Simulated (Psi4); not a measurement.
# C3H5Cl (SMILES C=C(C)Cl): HF/def2-SVP

Aim: the vertical ionisation energy of C3H5Cl at HF/def2-SVP, from 2 runs. 

Program for the calculation: Psi4 1.11.

2 further runs of the same task are left out: 2 set aside as unsound or not needed. Runs told in other sessions of the task aren't counted.

### 1 The system as given

The species is C3H5Cl (9 atoms), meant as a singlet with charge 0. SMILES: `C=C(C)Cl`. Geometry: relaxed at PBE0-D4/def2-TZVP.

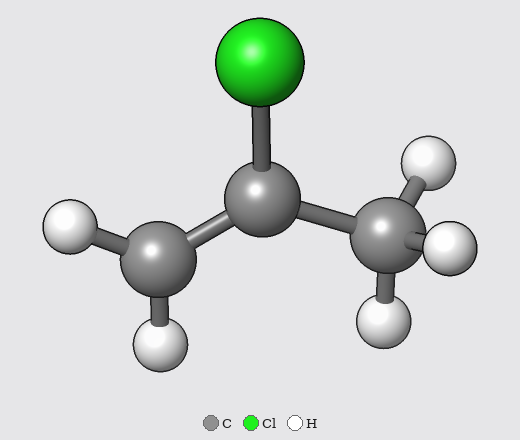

The structure, seen from a chosen angle (carbon grey, chlorine green, hydrogen white).

### 2 Energy and forces at HF/def2-SVP

job.py reads:

```python
import psi4

psi4.set_memory('2200 MB')
psi4.set_num_threads(1)
psi4.core.set_output_file('psi4.out', False)

mol = psi4.geometry("""
C     -0.231310     1.302260    -0.474160
C     -0.190530    -0.019610    -0.427330
C      0.323140    -0.847030     0.695450
Cl    -0.777200    -0.951810    -1.773520
H     -0.621600     1.834610    -1.330690
H      0.135450     1.878140     0.367040
H     -0.459760    -1.507750     1.076110
H      1.148070    -1.480680     0.360190
H      0.673750    -0.208140     1.506920
symmetry c1
""")

options = {'basis': 'def2-SVP', 'puream': True, 'e_convergence': 1e-09, 'd_convergence': 1e-08, 'scf_type': 'pk'}
psi4.set_options(options)

e_tot = psi4.gradient("scf", molecule=mol)
print('gradient / Eh bohr^-1')
print(e_tot.np.round(6))
for k, v in sorted(psi4.core.scalar_variables().items()):
    print(f'{k:45s} {v:18.10f}')
```

On the command line:

```console
$ python job.py
```

psi4.out:

```text
[...]
  Running in c1 symmetry.
[...]
  Nuclear repulsion =  149.772381424033114
[...]
  Multiplicity = 1
[...]
  Nalpha       = 20
  Nbeta        = 20
[...]
    Number of basis functions: 85
[...]
   @RHF iter   1:  -575.66619563379072   -4.06892e-01   4.41104e-03 ADIIS/DIIS
[...]
   @RHF iter  12:  -575.76198032322213   -6.82121e-12   5.90558e-09 DIIS
[...]
    Orbital Energies [Eh]
    ---------------------
    Doubly Occupied:
       1A   -104.786785     2A    -11.300509     3A    -11.245022
       4A    -11.240417     5A    -10.550792     6A     -8.025831
       7A     -8.022319     8A     -8.022313     9A     -1.159753
      10A     -1.021681    11A     -0.950926    12A     -0.735574
      13A     -0.644568    14A     -0.625939    15A     -0.596236
      16A     -0.547355    17A     -0.513349    18A     -0.485519
      19A     -0.444165    20A     -0.360077
[...]
  @RHF Final Energy:  -575.76198032322213
   => Energetics <=
    Nuclear Repulsion Energy =            149.7723814240331137
    One-Electron Energy =               -1088.5104648564599756
    Two-Electron Energy =                 362.9761031092047006
    Total Energy =                       -575.7619803232221329
[...]
 Multipole Moments:
 ------------------------------------------------------------------------------------
     Multipole            Electronic (a.u.)      Nuclear  (a.u.)        Total (a.u.)
 ------------------------------------------------------------------------------------
 L = 1.  Multiply by 2.5417464519 to convert [e a0] to [Debye]
 Dipole X            :         -2.6383879            2.8962868            0.2578989
 Dipole Y            :         -2.4841966            2.7217043            0.2375077
 Dipole Z            :         -5.9950264            6.5806737            0.5856473
 Magnitude           :                                                    0.6825720
[...]
  -Total Gradient:
     Atom            X                  Y                   Z
    ------   -----------------  -----------------  -----------------
       1       -0.000646977981     0.004868045391    -0.001303747143
       2        0.001034748352    -0.012639288694     0.001860940596
       3       -0.003158071723     0.004762246551    -0.006869113355
       4        0.002300168073     0.003550559310     0.005288247657
       5       -0.000299503729     0.000347174102    -0.000648127988
       6        0.000533586656    -0.000117339164     0.001181801608
       7       -0.000713733538    -0.001039961339     0.000302570261
       8        0.000736599004    -0.000995724164    -0.000349113041
       9        0.000213184883     0.001264288008     0.000536541398
[...]
```

The script printed:

```text
gradient / Eh bohr^-1
[[-0.000647  0.004868 -0.001304]
 [ 0.001035 -0.012639  0.001861]
 [-0.003158  0.004762 -0.006869]
 [ 0.0023    0.003551  0.005288]
 [-0.0003    0.000347 -0.000648]
 [ 0.000534 -0.000117  0.001182]
 [-0.000714 -0.00104   0.000303]
 [ 0.000737 -0.000996 -0.000349]
 [ 0.000213  0.001264  0.000537]]
CURRENT ENERGY                                   -575.7619803232
CURRENT REFERENCE ENERGY                         -575.7619803232
DD SOLVATION ENERGY                                 0.0000000000
HF KINETIC ENERGY                                 575.2094633124
HF POTENTIAL ENERGY                             -1150.9714436356
HF TOTAL ENERGY                                  -575.7619803232
HF VIRIAL RATIO                                     2.0009605492
NUCLEAR REPULSION ENERGY                          149.7723814240
ONE-ELECTRON ENERGY                             -1088.5104648565
PCM POLARIZATION ENERGY                             0.0000000000
PE ENERGY                                           0.0000000000
SCF ITERATION ENERGY                             -575.7619803232
SCF ITERATIONS                                     12.0000000000
SCF TOTAL ENERGY                                 -575.7619803232
TWO-ELECTRON ENERGY                               362.9761031092
```

Wall time 11 s (1 thread of AMD EPYC 7R43 (Zen 3), shared host); peak memory 0.27 GiB.

### 3 The doublet cation

job.json reads:

```json
{
 "schema_name": "qcschema_input",
 "schema_version": 1,
 "molecule": {
  "schema_name": "qcschema_molecule",
  "schema_version": 2,
  "symbols": ["C", "C", "C", "Cl", "H", "H", "H", "H", "H"],
  "geometry": [-0.43711255, 2.46091474, -0.89603254, -0.36004952, -0.03705753, -0.80753666, 0.6106461, -1.60065472, 1.31421003, -1.46869514, -1.79866022, -3.35146708, -1.17465376, 3.46691045, -2.51463966, 0.2559634, 3.54917022, 0.69360508, -0.86882048, -2.84923456, 2.03355318, 2.16953787, -2.79807968, 0.68066045, 1.27320298, -0.3933276, 2.84766609],
  "molecular_charge": 1,
  "molecular_multiplicity": 2,
  "fix_symmetry": "c1"
 },
 "driver": "gradient",
 "model": {
  "method": "hf",
  "basis": "def2-SVP"
 },
 "keywords": {
  "reference": "uhf",
  "puream": true,
  "e_convergence": 1e-09,
  "d_convergence": 1e-08,
  "scf_type": "pk",
  "maxiter": 100
 }
}
```

On the command line:

```console
$ psi4 --qcschema job.json -n 1 --memory 2200MB
```

stdout (excerpt; [...] marks lines left out):

```text
[...]
  Running in c1 symmetry.
[...]
  Nuclear repulsion =  149.772381533680829
[...]
  Multiplicity = 2
[...]
  Nalpha       = 20
  Nbeta        = 19
[...]
    Number of basis functions: 85
[...]
   @UHF iter   1:  -575.34532537811424   -8.60222e-02   4.12605e-03 DIIS/ADIIS
[...]
   @UHF iter  17:  -575.44604644573451   -8.86757e-12   9.62394e-09 DIIS
[...]
   @S^2 Observed:                7.573934584E-01
[...]
  @UHF Final Energy:  -575.44604644573451
   => Energetics <=
    Nuclear Repulsion Energy =            149.7723815336808286
    One-Electron Energy =               -1078.2649463044995173
    Two-Electron Energy =                 353.0465183250842642
    Total Energy =                       -575.4460464457345097
  UHF NO Occupations:
  HONO-2 :   18  A 1.9988176
  HONO-1 :   19  A 1.9984479
  HONO-0 :   20  A 1.0000000
  LUNO+0 :   21  A 0.0015521
  LUNO+1 :   22  A 0.0011824
[...]
 Multipole Moments:
 ------------------------------------------------------------------------------------
     Multipole            Electronic (a.u.)      Nuclear  (a.u.)        Total (a.u.)
 ------------------------------------------------------------------------------------
 L = 1.  Multiply by 2.5417464519 to convert [e a0] to [Debye]
 Dipole X            :         -2.4377286            2.8962868            0.4585581
 Dipole Y            :         -1.4535636            2.7217043            1.2681407
 Dipole Z            :         -5.5108886            6.5806737            1.0697851
 Magnitude           :                                                    1.7213066
[...]
  -Total Gradient:
     Atom            X                  Y                   Z
    ------   -----------------  -----------------  -----------------
       1        0.003282912116    -0.095034573148     0.004148332420
       2        0.007898901792     0.132181736708     0.022179986412
       3       -0.004353961049    -0.010098639818    -0.010207876045
       4       -0.010524579904    -0.025786080777    -0.024450372948
       5        0.000496434027    -0.000784117959     0.001087747959
       6        0.000155534300    -0.001260659003     0.000306703311
       7        0.001362640671    -0.000632291673     0.003112638905
       8        0.001401948723    -0.000624334182     0.003092434464
       9        0.000280169321     0.002038959853     0.000730405514
[...]
```

The result, in JSON:

```text
{
 "driver": "gradient",
 "model": {
  "method": "hf",
  "basis": "def2-SVP"
 },
 "success": true,
 "return_result": [0.0032829121159429174, -0.09503457314845214, 0.004148332420239004, 0.007898901792069575, 0.13218173670820782, 0.022179986411591857, -0.004353961048992369, -0.010098639818023412, -0.010207876045460335, -0.010524579904035797, -0.025786080777456144, -0.02445037294765659, 0.0004964340274317136, -0.0007841179593671699, 0.001087747958779972, 0.0001555343004430998, -0.00126065900277203, 0.0003067033108771211, 0.0013626406705846417, -0.0006322916726939631, 0.0031126389052684444, 0.0014019487231308747, -0.0006243341824397064, 0.0030924344644638474, 0.0002801693205655986, 0.0020389598528779973, 0.0007304055141451604],
 "properties": {
  "calcinfo_nbasis": 85,
  "calcinfo_nmo": 85,
  "calcinfo_nalpha": 20,
  "calcinfo_nbeta": 19,
  "calcinfo_natom": 9,
  "nuclear_repulsion_energy": 149.77238153368083,
  "return_energy": -575.4460464457345,
  "return_gradient": [0.0032829121159429174, -0.09503457314845214, 0.004148332420239004, 0.007898901792069575, 0.13218173670820782, 0.022179986411591857, -0.004353961048992369, -0.010098639818023412, -0.010207876045460335, -0.010524579904035797, -0.025786080777456144, -0.02445037294765659, 0.0004964340274317136, -0.0007841179593671699, 0.001087747958779972, 0.0001555343004430998, -0.00126065900277203, 0.0003067033108771211, 0.0013626406705846417, -0.0006322916726939631, 0.0031126389052684444, 0.0014019487231308747, -0.0006243341824397064, 0.0030924344644638474, 0.0002801693205655986, 0.0020389598528779973, 0.0007304055141451604],
  "scf_one_electron_energy": -1078.2649463044995,
  "scf_two_electron_energy": 353.04651832508426,
  "scf_dipole_moment": [0.4585581456428338, 1.2681406752442927, 1.069785072789224],
  "scf_total_energy": -575.4460464457345,
  "scf_total_gradient": [0.0032829121159429174, -0.09503457314845214, 0.004148332420239004, 0.007898901792069575, 0.13218173670820782, 0.022179986411591857, -0.004353961048992369, -0.010098639818023412, -0.010207876045460335, -0.010524579904035797, -0.025786080777456144, -0.02445037294765659, 0.0004964340274317136, -0.0007841179593671699, 0.001087747958779972, 0.0001555343004430998, -0.00126065900277203, 0.0003067033108771211, 0.0013626406705846417, -0.0006322916726939631, 0.0031126389052684444, 0.0014019487231308747, -0.0006243341824397064, 0.0030924344644638474, 0.0002801693205655986, 0.0020389598528779973, 0.0007304055141451604],
  "scf_iterations": 17
 }
}
```

It took 9.9 s on 1 thread of AMD EPYC 7R43 (Zen 3), shared host; peak memory 0.28 GiB.

### 4 Outcome

At HF/def2-SVP:

| quantity | value |
| --- | --- |
| singlet C3H5Cl: total energy | -575.76198 Eh |
| singlet C3H5Cl: dipole moment | 1.73 D |
| singlet C3H5Cl: HOMO energy | -9.80 eV |
| singlet C3H5Cl: LUMO energy | 4.27 eV |
| singlet C3H5Cl: HOMO–LUMO gap | 14.07 eV |
| singlet C3H5Cl: largest force on an atom | 0.659 eV/Å |
| doublet cation: total energy | -575.44605 Eh |
| doublet cation: HOMO energy (highest over α and β) | -18.11 eV |
| doublet cation: LUMO energy (lowest over α and β) | -7.40 eV |
| doublet cation: ⟨S²⟩ | 0.757 |
| doublet cation: largest force on an atom | 6.904 eV/Å |
| vertical ionisation energy (to the doublet cation) | 8.597 eV |

In words: The vertical ionisation energy comes to 8.60 eV (829 kJ/mol). The largest force (singlet C3H5Cl) is 0.66 eV/Å: the shape isn't a stationary point for this species at this level. The negative HOMO energy of the first species, 9.80 eV, lies 1.20 eV above that difference.
